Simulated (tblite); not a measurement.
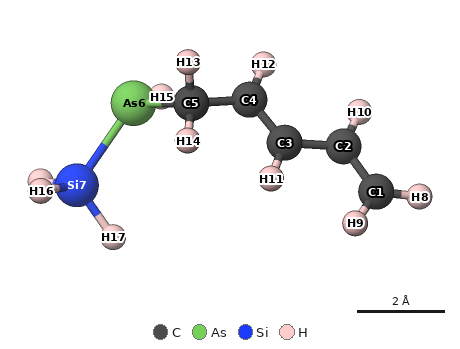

This is the input geometry for a relaxation of C5H11AsSi. Style: ball-and-stick. Shown at a tilt.

Level of theory: GFN2-xTB geometry optimisation, gas phase in tblite.

```xyz
18

C    -3.0778    1.2920    1.1336
C    -2.6462    0.3715    0.2656
C    -1.2578   -0.1023    0.3586
C    -0.7501   -1.0029   -0.4619
C     0.6779   -1.3663   -0.2149
As    1.6936   -0.9643   -1.8360
Si    3.3696    0.6005   -1.5169
H    -4.0801    1.6704    1.1170
H    -2.3239    1.6290    1.8564
H    -3.2929   -0.0519   -0.4837
H    -0.6521    0.3521    1.1437
H    -1.3603   -1.4524   -1.2212
H     0.6493   -2.4770   -0.0493
H     1.0811   -0.8675    0.6887
H     0.7734   -0.4497   -2.9767
H     4.4336    0.1095   -0.5907
H     2.8227    1.8256   -0.9149
H     3.9313    0.8900   -2.8385
```

> What does the optimiser find from here?

Over 221 geometry steps the energy falls by 97.8 kJ/mol. H16 moves most after the best rigid fit: 2.16 Å. By element the largest moves are H 2.16 Å, Si 1.25 Å, C 0.83 Å, As 0.62 Å. Near-neighbour distances that change, for instance: C5–As6 1.955 → 2.011 Å, As6–H15 1.553 → 1.508 Å, C5–H13 1.123 → 1.095 Å, C2–C3 1.470 → 1.442 Å. Bond angles that change, for instance: C5–As6–H15 111.7° → 94.8°, C5–As6–Si7 113.6° → 98.2°, Si7–As6–H15 107.8° → 93.0°. Cost: 3.1 s on 1 thread of Arm Neoverse N1, with other jobs on the host.

The structure at the end:

```xyz
18

C    -2.3446    1.6585    1.0054
C    -2.0140    0.6642    0.1867
C    -0.8350   -0.1504    0.3473
C    -0.4936   -1.1343   -0.4896
C     0.7339   -1.9457   -0.3801
As    2.1257   -1.3997   -1.7249
Si    2.1840    0.8764   -1.2390
H    -3.2286    2.2533    0.8540
H    -1.7353    1.9127    1.8572
H    -2.6428    0.4305   -0.6635
H    -0.2089    0.0699    1.2035
H    -1.1292   -1.3515   -1.3419
H     0.5173   -3.0047   -0.5545
H     1.1905   -1.8463    0.6089
H     1.1439   -1.2132   -2.8546
H     2.6342    1.0596    0.1485
H     0.9192    1.6005   -1.3978
H     3.1744    1.5264   -2.1067
```

The end point in the same view:

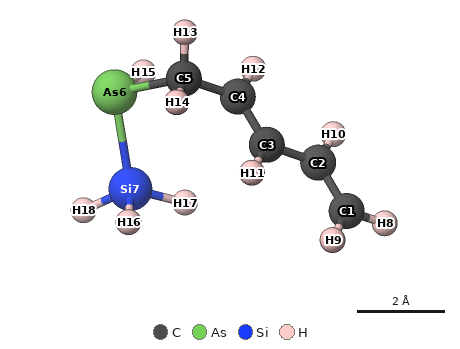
